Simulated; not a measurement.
# Electrostatic potential of 3 monolayers of Ag on Pt(111)

A slab of 3 monolayers of Ag on Pt(111) between vacuum on both sides (PBE, 12 × 12 k-points in the plane). The curve is the electrostatic potential energy of an electron, averaged over planes parallel to the surface; zero is the Fermi level.

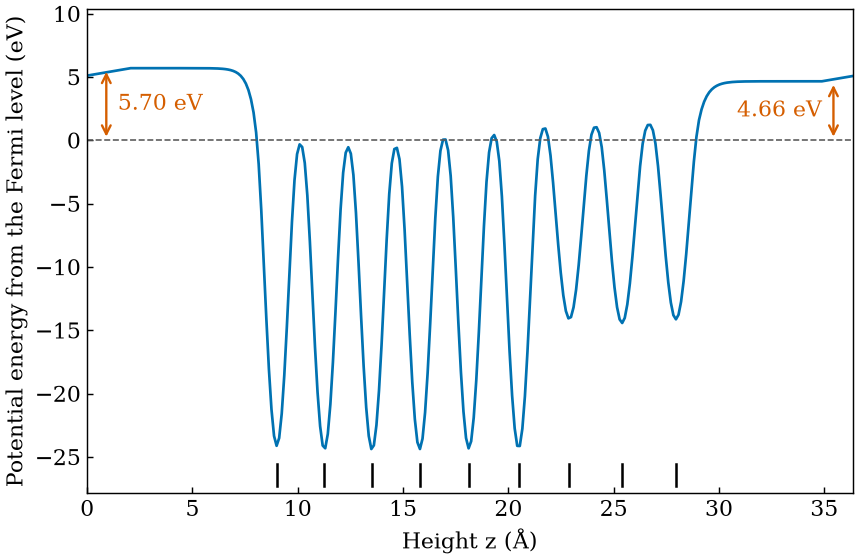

Away from the slab the potential is flat, and its height above the Fermi level is the work function: 4.66 eV on the upper face and 5.70 eV on the lower one. The difference of 1.04 eV is the step that the slab's dipole makes between its two sides. The kink at the cell's edge is the counter-step of the dipole correction. The ticks at the foot mark the nine atomic layers, 19.0 Å from the first to the last. Near the atoms the curve depends on how their cores are smoothed; only its flat parts count here.

Unless a measurement is named, the values are calculated.

Cost of the run (SCF, PBE, AgPt2, 9 atoms, k-mesh 12×12×1, cutoff 600 eV): 68 s of wall time on 2 threads of Arm Neoverse V1, shared host.
